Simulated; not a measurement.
# 4 CH3CH2OH in a periodic box: molecular dynamics, part 2 of 3

The plan is to see how the packed molecules move, order and perhaps react. The start is relaxed first. Runs: 300 steps of 0.5 fs under a Langevin thermostat at 1000 K; 400 steps of 0.5 fs under a Langevin thermostat and barostat at 1000 K and 1 GPa. The molecules were packed at random to 0.607 g/cm³.

DFT PBEsol, plane waves, PAW, scalar-relativistic, no spin polarisation. Earlier steps stand in the parts before.

## Step 6: What the atoms did

One step in 22; energies are changes from step 0; msd is the mean square displacement from the start, the centre of mass held:

```tsv
time (fs)	T (K)	potential energy change (meV/atom)	msd H (Å²)	msd C (Å²)	msd O (Å²)
0.0	972	0.0	0.000	0.000	0.000
11.0	760	70.6	0.081	0.009	0.016
22.0	681	80.2	0.222	0.035	0.063
33.0	755	74.5	0.352	0.067	0.107
44.0	997	57.5	0.539	0.098	0.160
55.0	821	85.8	0.711	0.140	0.209
66.0	988	88.6	0.838	0.213	0.248
77.0	967	83.3	1.026	0.258	0.253
88.0	733	113.3	1.120	0.344	0.269
99.0	1115	89.9	1.166	0.392	0.281
110.0	900	114.0	1.179	0.429	0.342
121.0	1146	76.5	1.188	0.463	0.454
132.0	1221	94.4	1.251	0.519	0.538
143.0	1069	115.5	1.464	0.612	0.605
150.0	1116	89.3	1.577	0.706	0.667
```

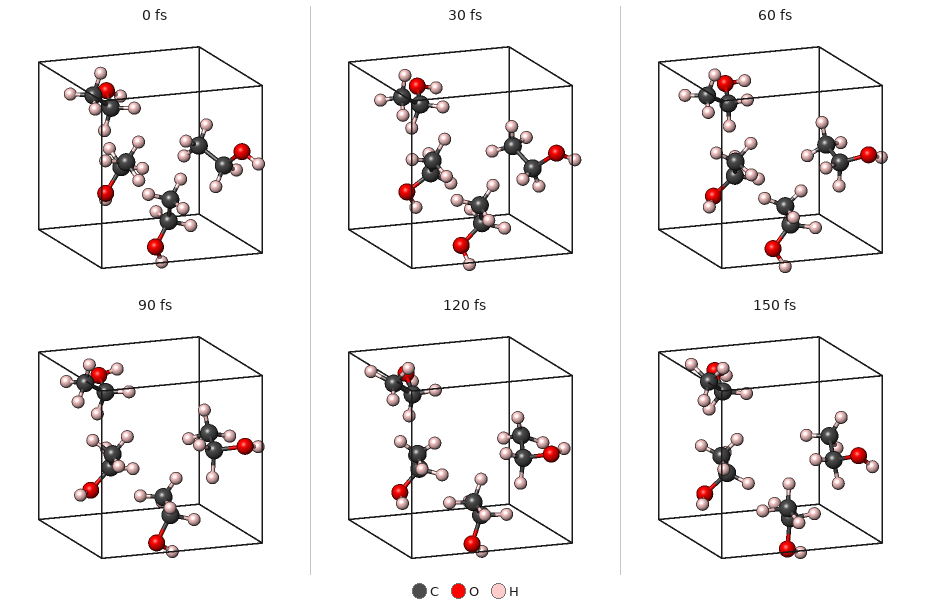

The system at six times, viewed slightly off an axis. Each atom of the cell is drawn once. Atoms are followed across the cell's faces. Sticks are the contacts of the first frame, kept unless stretched by 40 %.

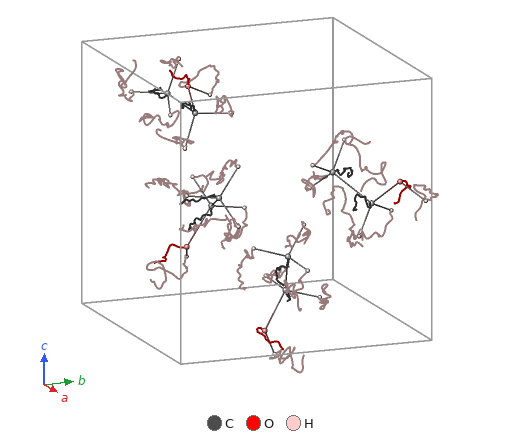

The track of every atom over the whole run, drawn from its starting place (pale balls).

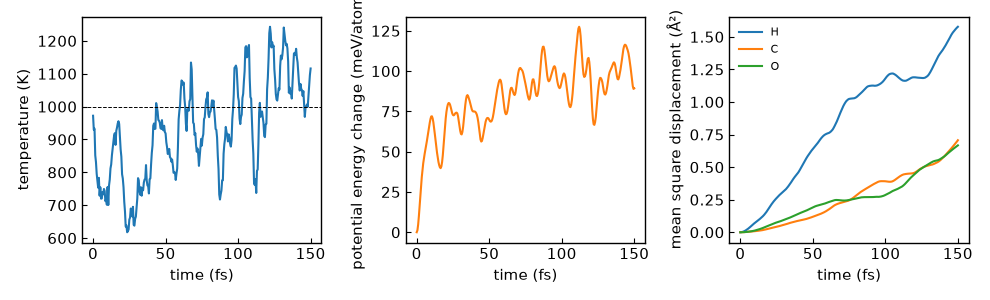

Time series of the run, each on its own scale. The dashed line is the set temperature.

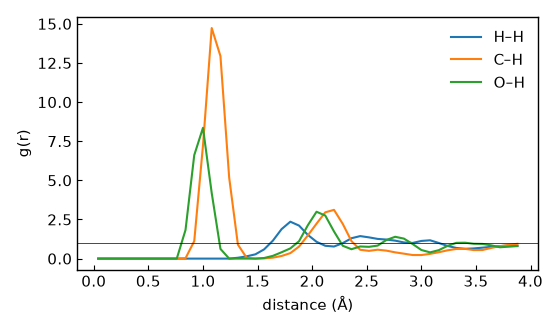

Pair distribution functions over the second half of the run, in bins of 0.08 Å, lightly smoothed, out to 4.0 Å.

First peaks of g(r) (not always the tallest), and, where a minimum follows, the mean number of second-named atoms round a first-named one up to the next minimum:

```tsv
pair	peak (Å)	height	minimum (Å)	neighbours
H–H	1.80	2.4	2.20	2.0
C–H	1.08	14.7	1.48	2.5
O–H	1.00	8.4	1.24	1.0
```

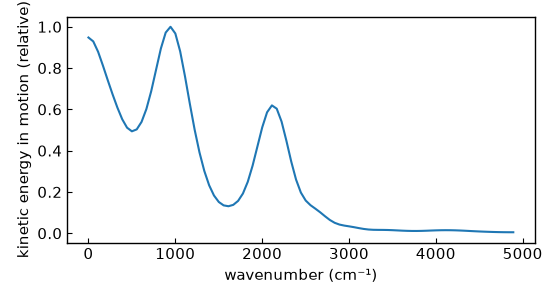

Power spectrum of the mass-weighted velocities; a run of 150 fs resolves no finer than about 440 cm⁻¹.

Maxima of the velocity power spectrum (cm⁻¹, relative height; resolution about 440 cm⁻¹): 950 (100), 2110 (62).

## Step 7: Frames from the trajectory

Positions (Å) and forces (eV/Å):

```xyz
36
Lattice="7.960 0.000 0.000 0.000 7.960 0.000 0.000 0.000 7.960" Properties=species:S:1:pos:R:3:forces:R:3 pbc="T T T" time_fs=50.0 T=919 dE=2.5134
C     1.272    5.739    0.728   -0.871   -0.610    3.132
C     0.319    6.218   -0.341   -1.734   -0.818    0.223
O     0.301    5.262   -1.435    0.752    0.924   -0.761
H     0.640    5.812   -2.208   -0.653   -0.993    0.959
H    -0.781    6.319    0.006    1.419   -0.350    0.099
H     0.488    7.144   -0.816    0.752    1.759   -0.210
H     1.555    6.386    1.770   -1.655   -1.270   -2.559
H     0.763    4.691    1.015    1.552    1.881   -0.144
H     2.295    5.607    0.402    0.415   -0.470   -0.818
C     5.307    0.139    7.385    0.182    0.033   -1.114
C     4.728    1.367    6.759   -1.442    2.317    1.248
O     3.432    1.750    7.407    0.462   -1.511    0.022
H     3.431    2.694    7.308   -0.381    1.165   -0.101
H     5.389    2.206    7.202   -0.247   -0.781   -1.639
H     4.435    1.445    5.632    1.308   -0.515    1.493
H     6.196   -0.011    6.748    0.216   -0.504    0.235
H     5.645    0.343    8.407   -0.090    0.000    0.114
H     4.689   -0.765    7.345   -0.159   -0.020   -0.047
C     3.120    2.536    3.583    2.442   -4.373   -0.765
C     1.973    2.840    2.728    0.147    1.767   -2.493
O     1.482    1.959    1.728    0.155    0.093    0.870
H     2.206    1.784    1.105    0.343   -0.204   -0.436
H     1.123    3.145    3.330   -0.538    0.009    0.180
H     2.411    3.803    2.228   -1.255   -0.784    0.344
H     2.940    3.120    4.398    0.087    2.140    2.712
H     3.132    1.436    4.078    0.052    1.872   -1.284
H     4.141    2.800    3.097   -1.359   -0.679    0.804
C     5.291    6.014    4.549   -0.341   -1.983   -1.445
C     6.610    6.206    3.865    0.140   -0.238   -0.260
O     7.353    7.279    4.405    1.146   -0.655    0.639
H     6.978    8.105    4.093   -0.165    0.378   -0.244
H     7.177    5.192    3.854   -0.263    1.667    0.253
H     6.380    6.463    2.816    0.158   -0.301   -0.268
H     4.929    5.184    3.811   -0.285    0.598    1.695
H     5.363    5.710    5.625   -0.182    0.086   -0.815
H     4.608    6.841    4.342   -0.110    0.370    0.382
36
Lattice="7.960 0.000 0.000 0.000 7.960 0.000 0.000 0.000 7.960" Properties=species:S:1:pos:R:3:forces:R:3 pbc="T T T" time_fs=100.0 T=1029 dE=3.3700
C     1.333    5.410    0.670    2.517   -0.310    1.376
C     0.526    6.094   -0.354    0.801    2.385   -2.875
O     0.530    5.485   -1.673    0.410   -1.298    0.397
H     0.156    5.992   -2.460    0.478    0.702    1.685
H    -0.473    6.182   -0.026   -1.631   -0.139    0.734
H     0.821    7.186   -0.570    0.099   -0.968    0.825
H     1.442    5.869    1.711   -1.044    0.069   -1.106
H     1.099    4.362    0.866   -1.030    0.017   -0.566
H     2.445    5.285    0.518   -0.465    0.426   -0.890
C     5.516   -0.111    7.615   -0.703   -5.147   -0.034
C     4.897    1.040    6.985    1.006    1.087   -1.748
O     3.620    1.271    7.480    0.532   -2.874    0.473
H     3.399    2.159    7.512   -0.777    3.185    0.010
H     5.662    1.823    7.003   -0.242    1.177    0.920
H     4.896    0.976    5.885   -0.563   -0.712   -0.463
H     6.209   -0.840    6.915   -1.459    2.115    1.551
H     6.029    0.072    8.565    0.197    0.197    0.043
H     4.584   -0.845    7.907    1.934    1.240   -0.543
C     2.767    2.239    3.438   -2.436    1.543   -1.174
C     1.619    2.703    2.449    2.800    1.681    0.206
O     1.581    1.816    1.403   -2.881    0.717   -1.348
H     2.263    1.208    1.545    1.761   -1.827    0.016
H     0.779    2.764    3.144   -1.062   -0.125   -0.364
H     1.773    3.800    1.928    0.094   -2.543    2.166
H     2.688    3.117    4.077    1.255   -0.090    0.892
H     2.387    1.348    3.911   -0.170   -0.513    0.614
H     3.660    1.983    2.895    0.994    0.445   -0.132
C     5.230    6.250    4.622   -0.184   -1.175   -0.204
C     6.573    5.851    3.970   -2.194    3.103    0.124
O     7.427    6.963    4.308    0.250    2.030   -0.368
H     6.944    7.902    4.334    0.992   -3.052   -0.213
H     7.001    4.997    4.460    0.394   -0.909   -0.018
H     6.418    5.766    2.842    0.422   -0.166    1.050
H     4.425    5.675    4.170   -0.610    0.122   -0.179
H     5.079    6.201    5.703    0.675   -1.190    0.447
H     5.043    7.317    4.629   -0.160    0.798   -1.305
36
Lattice="7.960 0.000 0.000 0.000 7.960 0.000 0.000 0.000 7.960" Properties=species:S:1:pos:R:3:forces:R:3 pbc="T T T" time_fs=150.0 T=1116 dE=3.2147
C     1.850    5.456    0.331   -0.635   -3.710   -0.220
C     0.694    6.015   -0.464    2.410    2.845   -0.167
O     0.798    5.846   -1.891   -0.384   -0.233    1.437
H     0.377    6.666   -2.229    0.048   -0.676   -0.615
H    -0.104    5.567    0.095   -1.816   -0.058   -0.354
H     0.783    7.194   -0.337   -0.681   -1.860    0.379
H     1.644    5.595    1.430    0.799    0.516   -0.795
H     1.779    4.238    0.298   -0.026    2.290   -0.236
H     2.813    5.622   -0.151    0.492    0.681    0.562
C     5.758    0.011    7.764    0.258    0.719    0.946
C     4.868    1.052    6.987   -0.724   -1.518    1.531
O     3.589    1.149    7.678    0.537   -0.586    1.121
H     3.155    1.889    7.271   -0.786    0.855   -0.378
H     5.148    2.109    6.859    0.960   -0.389   -0.367
H     4.532    0.498    6.119    0.625    0.352   -1.267
H     6.510   -0.533    7.080   -1.613    0.112    0.725
H     6.490    0.414    8.524   -0.621    0.418   -0.518
H     5.017   -0.577    8.463    1.217    0.263   -1.730
C     2.680    1.832    3.339    1.551    0.880   -1.972
C     1.787    2.474    2.261   -1.861   -0.864    2.558
O     1.313    1.549    1.243    0.943    0.707    1.137
H     2.157    1.106    0.987   -0.259   -0.143   -0.356
H     0.811    2.760    2.981    2.082    0.077   -2.372
H     2.398    3.279    1.839   -0.648    0.578   -0.190
H     2.943    2.512    4.130   -0.197    0.965    0.595
H     2.168    1.045    3.780   -0.853   -2.090    0.930
H     3.704    1.547    2.967   -0.757   -0.293   -0.115
C     4.796    6.360    4.361    2.018    0.530   -3.392
C     6.196    6.015    3.585    0.680    0.427   -0.034
O     7.475    6.750    4.017   -3.011    1.584   -1.968
H     7.279    7.516    3.376    1.285   -0.728    1.507
H     6.537    4.997    3.773   -0.428   -0.466   -0.113
H     6.215    6.238    2.457   -0.640   -0.625    1.226
H     4.184    5.461    4.339    0.123   -0.538    0.933
H     5.193    6.788    5.305   -1.100   -0.108   -0.177
H     4.177    6.975    3.591    1.014    0.087    1.749
```

On run 1: Against a set 1000 K the second half averages 1016 K with a spread of 122 K (in equilibrium 36 atoms would scatter by about 136 K, over a far longer run). Over the second half H atoms stand 1.1 Å (root mean square) from where they began, and the farthest move is 2.8 Å.

## Step 8: Run 2

400 steps of 0.5 fs under a Langevin thermostat and barostat at 1000 K and 1 GPa, starting from the last frame of an earlier run, with new velocities. H is given a mass of 2.014 u.

File input.yaml:

```yaml
accuracy: low
crystal:
  lattice:
    - [7.960219, 0.0, 0.0]
    - [0.0, 7.960219, 0.0]
    - [0.0, 0.0, 7.960219]
  atoms:
    - { symbol: C, position: [0.2323877, 0.68540068, 0.04153331] }
    - { symbol: C, position: [0.08714419, 0.75567533, -0.05829651] }
    - { symbol: O, position: [0.10020241, 0.73438503, -0.23754515] }
    - { symbol: H, position: [0.04729962, 0.837447, -0.27999415] }
    - { symbol: H, position: [-0.01313149, 0.69939729, 0.01189802] }
    - { symbol: H, position: [0.09839982, 0.90368751, -0.04235132] }
    - { symbol: H, position: [0.2065527, 0.70281019, 0.17962623] }
    - { symbol: H, position: [0.22350591, 0.53235738, 0.03746888] }
    - { symbol: H, position: [0.3534221, 0.70629449, -0.01900336] }
    - { symbol: C, position: [0.72329168, 0.00132537, 0.97537408] }
    - { symbol: C, position: [0.61157612, 0.13214984, 0.87768608] }
    - { symbol: O, position: [0.45089773, 0.14434038, 0.96458017] }
    - { symbol: H, position: [0.39636588, 0.2373116, 0.9134393] }
    - { symbol: H, position: [0.64675796, 0.26490877, 0.86169232] }
    - { symbol: H, position: [0.56934877, 0.06259319, 0.76869171] }
    - { symbol: H, position: [0.81782123, -0.06697306, 0.8894442] }
    - { symbol: H, position: [0.81525763, 0.05206211, 1.07088027] }
    - { symbol: H, position: [0.63025519, -0.07249851, 1.06314548] }
    - { symbol: C, position: [0.33673015, 0.23016755, 0.41948352] }
    - { symbol: C, position: [0.22454604, 0.3107367, 0.28402556] }
    - { symbol: O, position: [0.16494514, 0.19455, 0.1561065] }
    - { symbol: H, position: [0.27095902, 0.13899551, 0.12394872] }
    - { symbol: H, position: [0.10189619, 0.34669937, 0.3744319] }
    - { symbol: H, position: [0.30121903, 0.41193804, 0.2310707] }
    - { symbol: H, position: [0.36970886, 0.31551542, 0.51879257] }
    - { symbol: H, position: [0.27241923, 0.13132523, 0.47490086] }
    - { symbol: H, position: [0.46527641, 0.19429882, 0.3727818] }
    - { symbol: C, position: [0.60250839, 0.79893207, 0.54783843] }
    - { symbol: C, position: [0.7783402, 0.75568864, 0.45031382] }
    - { symbol: O, position: [0.93900409, 0.84801756, 0.50460755] }
    - { symbol: H, position: [0.91435457, 0.94426266, 0.42405625] }
    - { symbol: H, position: [0.82116109, 0.62771015, 0.47400809] }
    - { symbol: H, position: [0.78072508, 0.7837008, 0.30864078] }
    - { symbol: H, position: [0.5256235, 0.68598007, 0.54506533] }
    - { symbol: H, position: [0.65237951, 0.85278909, 0.66645268] }
    - { symbol: H, position: [0.52471318, 0.87622208, 0.45109155] }
basis:
  ecutwfc: 420.0
kpoints:
  mp_grid: { grid: [1, 1, 1] }
hamiltonian:
  xc: pbesol
scf:
  occupations: { method: fermi_dirac, width: 0.05 }
  lower_state_search: "off"
md:
  timestep: 0.5
  n_steps: 400
  ensemble: npt_langevin
  temperature: 1000.0
  initial_velocities: maxwell_boltzmann
  seed: 504779
  friction: 0.01
  pressure: 1.0
  fix_cell: [angles]
  masses: [{ species: H, mass: 2.014 }]
```

On the command line:

```bash
$ dft run input.yaml --threads 1 --pin off --max-ram 3072MiB --backend cpu --events-out ev --progress --plain --runs-dir out
```

Log, cut to the lines that bear on the results:

```text
Warning: md: disabling space-group detection — thermal motion breaks the input geometry's symmetry, so no spatial operation reduces the k-mesh or symmetrises the density; time reversal is kept, so that k and −k are solved as one point where they differ and the mesh holds both, and exact [...]
Warning: RAYON_NUM_THREADS=1 ignored (pool sized by the plan → 1); use --threads N
[...]
Pseudopotentials: kind: paw
Pseudopotential: C, paw, valence charge 4, recommended cutoff 420 eV (normal), C.paw
Pseudopotential: O, paw, valence charge 6, recommended cutoff 420 eV (normal), O.paw
[...]
md step    15: t =     7.50 fs  T =  1087.8 K  F+E_penalty+E_count = -4592.64746346 eV  E_kin = 5.061761 eV  conserved = -4584.60462291 eV  P_inst = -0.0546 GPa  V = 504.5472 Å³  selection 1  (6 SCF iters)
[...]
md step    18: t =     9.00 fs  T =  1096.3 K  F+E_penalty+E_count = -4592.46868465 eV  E_kin = 5.101589 eV  conserved = -4584.60134841 eV  P_inst = 1.3005 GPa  V = 504.3896 Å³  selection 1  (5 SCF iters)
md step    19: t =     9.50 fs  T =  1045.8 K  F+E_penalty+E_count = -4592.34036490 eV  E_kin = 4.866400 eV  conserved = -4584.59957082 eV  P_inst = 1.6862 GPa  V = 504.3030 Å³  selection 1  (5 SCF iters)
```

## Step 9: More of the same log: dynamics from the last frame of the run before

Output, continued, cut to the lines that bear on the results:

```text
md step    20: t =    10.00 fs  T =  1027.3 K  F+E_penalty+E_count = -4592.21456955 eV  E_kin = 4.780438 eV  conserved = -4584.59830907 eV  P_inst = 2.0669 GPa  V = 504.2055 Å³  selection 1  (8 SCF iters)
[...]
md step    34: t =    17.00 fs  T =   889.9 K  F+E_penalty+E_count = -4591.46255635 eV  E_kin = 4.141030 eV  conserved = -4584.59862443 eV  P_inst = 1.0843 GPa  V = 502.5556 Å³  selection 1  (5 SCF iters)
[...]
  conserved energy: peak-to-peak 1.338e-2 eV (3.718e-4 eV/atom) at the most on one of 2 selections of grids, which stood over 198.5 fs
  cell: V = 515.9187 Å³ at the end; means of 401 rows, the approach among them: V = 509.4800 Å³, P_inst = 0.4018 GPa
  mean static stress (GPa): xx -0.6301  yy -0.4783  zz -0.3991  yz -0.0848  xz 0.1413  xy -0.0436
  cell of the mean metric: 7.8755  8.1549  7.9371 Å, 90.000  90.000  90.000°
  the result is of one more SCF, on plane waves selected at the last cell: its energy does not rank with the rows'
```

Wall time 20 min (1 thread of Arm Neoverse V1, shared host); peak memory 0.53 GiB.

## Step 10: Frames and traces

One step in 29; energies are changes from step 0; msd is the mean square displacement from the start, the centre of mass held:

```tsv
time (fs)	T (K)	potential energy change (meV/atom)	conserved energy change (meV/atom)	volume (Å³/atom)	pressure (GPa)	msd H (Å²)	msd O (Å²)	msd C (Å²)
0.0	972	0.0	0.00	14.01	-1.3	0.000	0.000	0.000
14.5	997	-9.1	-0.03	13.97	2.0	0.161	0.019	0.030
29.0	1005	-20.9	-0.12	13.95	0.8	0.324	0.064	0.092
43.5	941	1.3	-0.04	13.91	1.6	0.578	0.169	0.177
58.0	874	13.7	0.05	13.90	0.9	0.772	0.296	0.281
72.5	943	1.8	-0.16	13.95	1.9	0.897	0.440	0.356
87.0	1007	-17.0	0.00	14.04	-0.4	1.052	0.555	0.447
101.5	878	-4.2	0.06	14.10	0.5	1.264	0.766	0.514
116.0	786	3.5	0.08	14.22	-1.1	1.507	1.018	0.598
130.5	921	-9.4	0.09	14.29	0.0	1.728	1.230	0.607
145.0	960	0.4	0.07	14.36	1.1	1.815	1.563	0.714
159.5	1078	-6.0	-0.06	14.44	1.6	2.279	1.772	0.763
174.0	1019	-0.5	-0.06	14.45	0.5	2.502	2.130	0.877
188.5	977	-5.5	-0.07	14.41	0.7	2.812	2.509	0.964
200.0	862	10.1	-0.05	14.33	-1.1	3.230	2.601	0.993
```

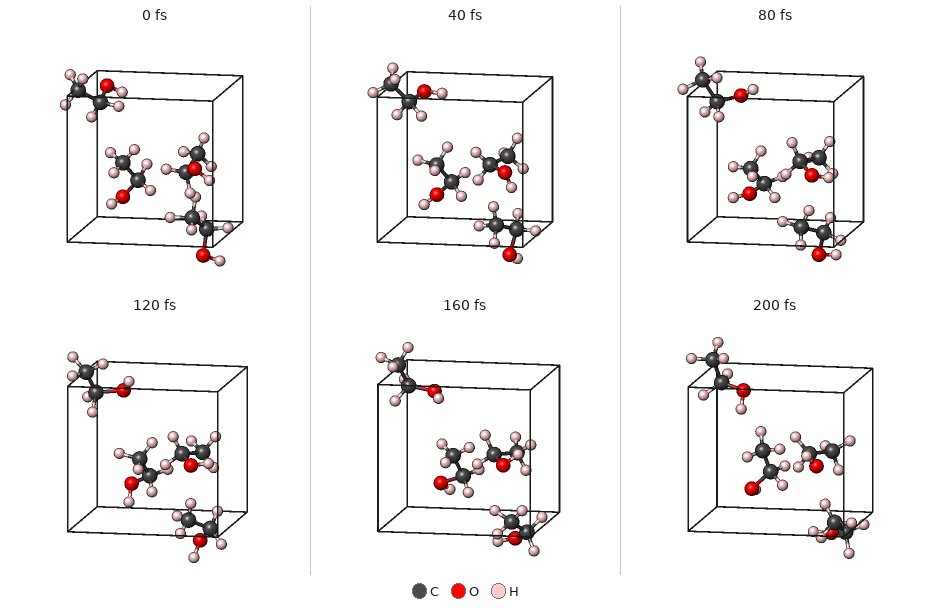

The system at six times, viewed slightly off an axis. Each atom of the cell is drawn once. Atoms are followed across the cell's faces. Sticks are the contacts of the first frame, kept unless stretched by 40 %.

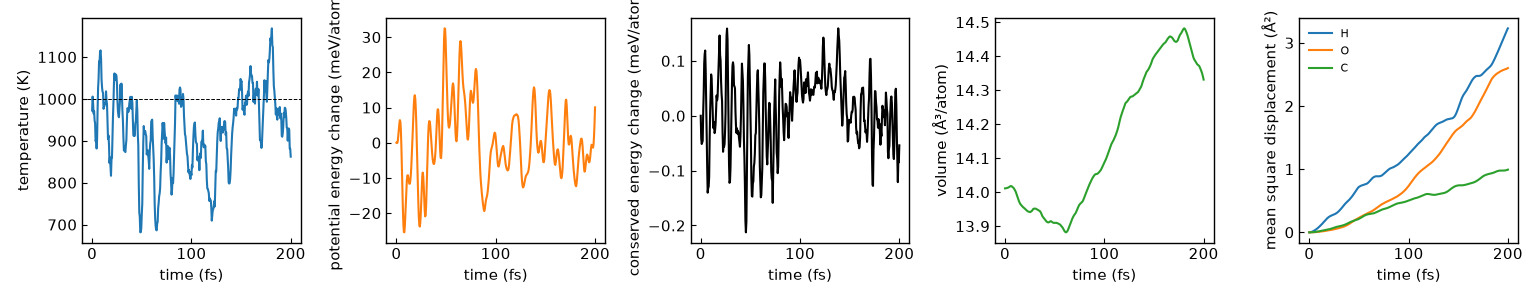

Time series of the run, each on its own scale. The dashed line is the set temperature.

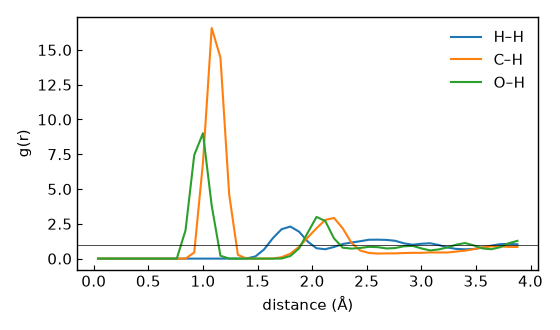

Pair distribution functions over the second half of the run, in bins of 0.08 Å, lightly smoothed, out to 3.9 Å.

First peaks of g(r) (not always the tallest), and, where a minimum follows, the mean number of second-named atoms round a first-named one up to the next minimum:

```tsv
pair	peak (Å)	height	minimum (Å)	neighbours
H–H	1.80	2.3	2.12	1.7
C–H	1.08	16.6	1.40	2.5
O–H	1.00	9.0	1.24	1.0
```

[end of part 2 of 3]
